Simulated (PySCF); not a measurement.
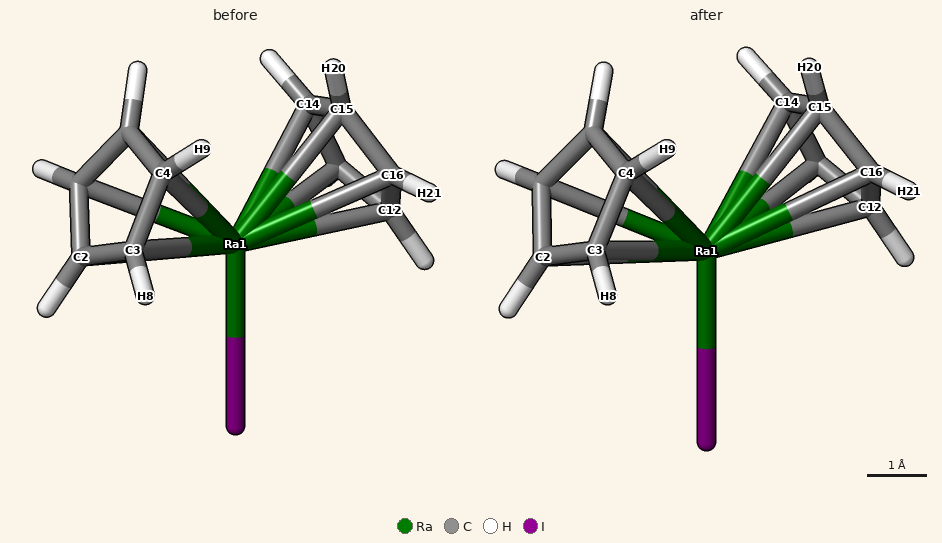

The structure of C$_{10}$H$_{10}$IRa (charge −1) before (left) and after (right) a relaxation, at one scale.

A stick model, seen at a tilt.

The calculation used RKS PBE, Ra CRENBL with ECP78, C def2-SVP, H def2-SVP, I def2-SVP with ECP28; non-relativistic Hamiltonian with scalar-relativistic core potentials; density fitting (PySCF 2.14.0).

Input
```
mol = gto.M(atom='''
Ra     0.00000    -0.00000     0.53830
C      2.92790    -0.31320     0.71710
C      2.69670     1.01480     1.17140
C      2.05230     0.94030     2.43730
C      1.88530    -0.43360     2.76540
C      2.42650    -1.20830     1.70220
H      3.45000    -0.59530    -0.19860
H      3.01050     1.92890     0.66500
H      1.78570     1.78740     3.07130
H      1.46830    -0.82420     3.69500
H      2.49690    -2.29680     1.67410
C     -2.92790     0.31320     0.71710
C     -2.69670    -1.01480     1.17140
C     -2.05230    -0.94030     2.43730
C     -1.88530     0.43360     2.76540
C     -2.42650     1.20830     1.70220
H     -3.45000     0.59530    -0.19860
H     -3.01050    -1.92890     0.66500
H     -1.78570    -1.78740     3.07130
H     -1.46830     0.82420     3.69500
H     -2.49690     2.29680     1.67410
I     -0.00000     0.00000    -2.76320''',
    basis={'Ra': 'CRENBL', 'C': 'def2-SVP', 'H': 'def2-SVP', 'I': 'def2-SVP'},
    ecp={'Ra': 'CRENBL', 'I': 'def2-SVP'},
    charge=-1, spin=0)
mf = dft.RKS(mol, xc='PBE')
mf.grids.atom_grid = (50, 194)  # f atoms: at least (60, 302), unpruned
mf = mf.density_fit()  # Ra AutoAux, C def2-universal-JKFIT, H def2-universal-JKFIT, I def2-universal-JKFIT
mf.conv_tol = 1e-08; mf.max_cycle = 55
mf.kernel(dm0)
# quasi-Newton relaxation in Cartesian coordinates to a largest gradient under 0.00045 Eh/bohr, steps kept in the point group
```

Launched with:
```bash
OMP_NUM_THREADS=4 python run.py
```

> Describe what moved and what it gained.

I22 moves most after the best rigid fit: 0.29 Å. Largest moves by element: I 0.29 Å, C 0.19 Å, H 0.19 Å, Ra 0.13 Å. Some distances before and after: Ra1–C12 2.950 → 3.153 Å, Ra1–I22 3.301 → 3.461 Å, C12–H17 1.091 → 1.100 Å, C12–C16 1.422 → 1.426 Å. Bond angles that change, for instance: Ra1–C15–H20 116.8° → 113.9°, Ra1–C4–H9 116.8° → 114.6°. The energy falls by 0.421 eV in 11 geometry steps. The largest force component goes from 1.1 to 0.016 eV/Å. The run took 2.9 min on 4 threads of Intel(R) Xeon(R) 6975P-C (Granite Rapids), with other jobs on the host, peak memory 3.4 GiB.

Limits of the set-up: the basis has no diffuse functions, which an anion needs.
